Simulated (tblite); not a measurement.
Frequency calculation of CH5O2SSi

System: CH5O2SSi, multiplicity 2, SMILES CS(=O)(=O)[SiH2].
Method: GFN2-xTB harmonic vibrations, gas phase (tblite 0.8.0).

It belongs to a series of runs on one base structure; here: X = H replaced by SO2CH3.

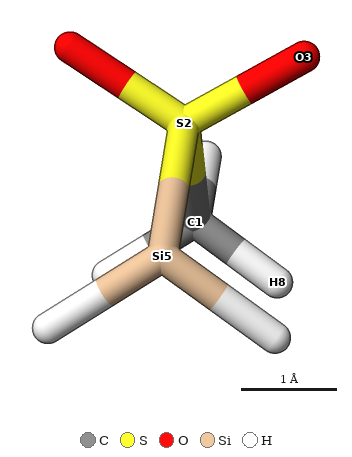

Fig. 1: The input geometry (stick view, seen at an oblique angle; atoms are numbered from 1 in the order of the input).

### Results in brief

```tsv
quantity	value
outcome	converged
total energy	−482.1388 eV
zero-point energy	37.3880 kcal/mol
hardware	1 CPU thread, shared host
peak memory	0.18 GiB
```

### Input file
```
{"job": {"kind": "ir", "xc": "GFN2-xTB", "basis": "xTB"}, "charge": 0, "multiplicity": 2}
C     -1.175139     0.367893    -0.428238
S     -0.083386    -0.456443     0.801014
O     -0.218680     0.273836     2.042264
O     -0.433725    -1.859881     0.801608
Si     1.988852    -0.228547     0.044787
H     -1.053921    -0.136292    -1.377664
H     -2.187033     0.259251    -0.060040
H     -0.893761     1.411073    -0.481826
H      1.926904    -0.850167    -1.281098
H      2.138771     1.223930    -0.083335
```

The first line tells a small driver script what to run in tblite; the rest is the geometry in Å.

Launch command:
```bash
OMP_NUM_THREADS=1 python <driver script> task.json out
```

### What the program printed
```
mode    cm-1     km/mol
  1      26.9      0.13
  2     113.3      0.06
  3     144.2      0.19
  4     186.5      0.62
  5     278.9      1.34
  6     318.1     57.02
  7     402.1     42.43
  8     491.6     23.23
  9     495.8      3.48
 10     530.0     92.11
 11     652.4    139.17
 12     712.4    209.80
 13     817.9     97.02
 14     833.1      2.89
 15    1095.6    284.31
 16    1220.3    373.18
 17    1236.0     14.71
 18    1420.0      2.49
 19    1434.6     15.02
 20    2246.1     57.42
 21    2258.7    412.78
 22    3063.0      6.70
 23    3085.5      1.52
 24    3090.5      9.83
```

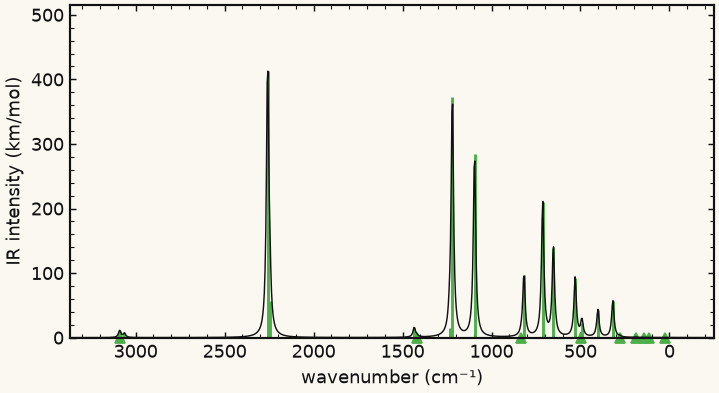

Fig. 2: Harmonic infrared spectrum, unscaled: sticks (degenerate modes added up, dark ones marked on the axis) with a Lorentzian envelope of 16 cm⁻¹ full width, scaled to the tallest stick. 24 modes from 27 to 3090 cm⁻¹, none imaginary. The strongest line is at 2259 cm⁻¹ (413 km/mol).

Run time: the GFN2-xTB harmonic vibrations run behind this (10 atoms in its input) took 0.23 s of wall time on one thread of Arm Neoverse V1. The machine was shared with other jobs, which can slow a run.
